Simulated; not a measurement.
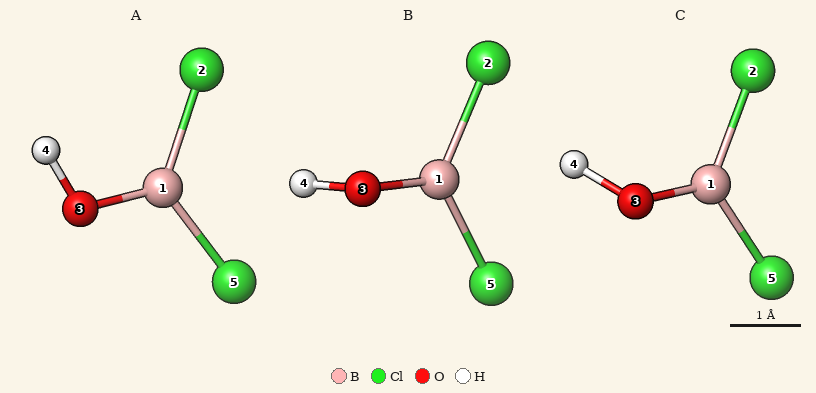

3 geometries from one relaxation of BHOCl2, in shuffled order. A ball-and-stick model, seen at a tilt.

The run prepares the start of a later molecular dynamics calculation, from a guessed geometry.

Theory: RKS B3LYP-D4/STO-3G. (no spin polarisation; force threshold 0.02 eV/Å; at most 40 steps)

**Order the frames from highest to lowest energy.**

B, C, A. They are steps 0, 4, 11, at +0.875 eV, +0.602 eV relative to the last. The atom that moves furthest after the best rigid fit is H4 (0.65 Å). By element the largest moves are H 0.65 Å, O 0.54 Å, Cl 0.25 Å, B 0.18 Å. Near-neighbour distances that change, for instance: B1–Cl5 1.860 → 1.791 Å, B1–O3 1.410 → 1.349 Å, B1–Cl2 1.860 → 1.806 Å, O3–H4 1.010 → 1.017 Å. Among the angles between lasting bonds that change: O3–B1–Cl5 120.0° → 117.7°, Cl2–B1–O3 120.0° → 122.0°. Among other motions, groups turn about B1–O3 by about 90°. The energy falls by 0.875 eV in 11 geometry steps. Largest force component: 2.2 eV/Å at the start, 0.0022 eV/Å at the end.

Limits of the set-up: STO-3G is a minimal basis, so the numbers are rough.

The B3LYP-D4/STO-3G relaxation behind this (5 atoms in its input) took 20 s of wall time on one thread of Intel Xeon Platinum 8259CL (Skylake/Cascade Lake), with a peak memory of 0.13 GiB. The host was shared with other jobs. The program was a development build.
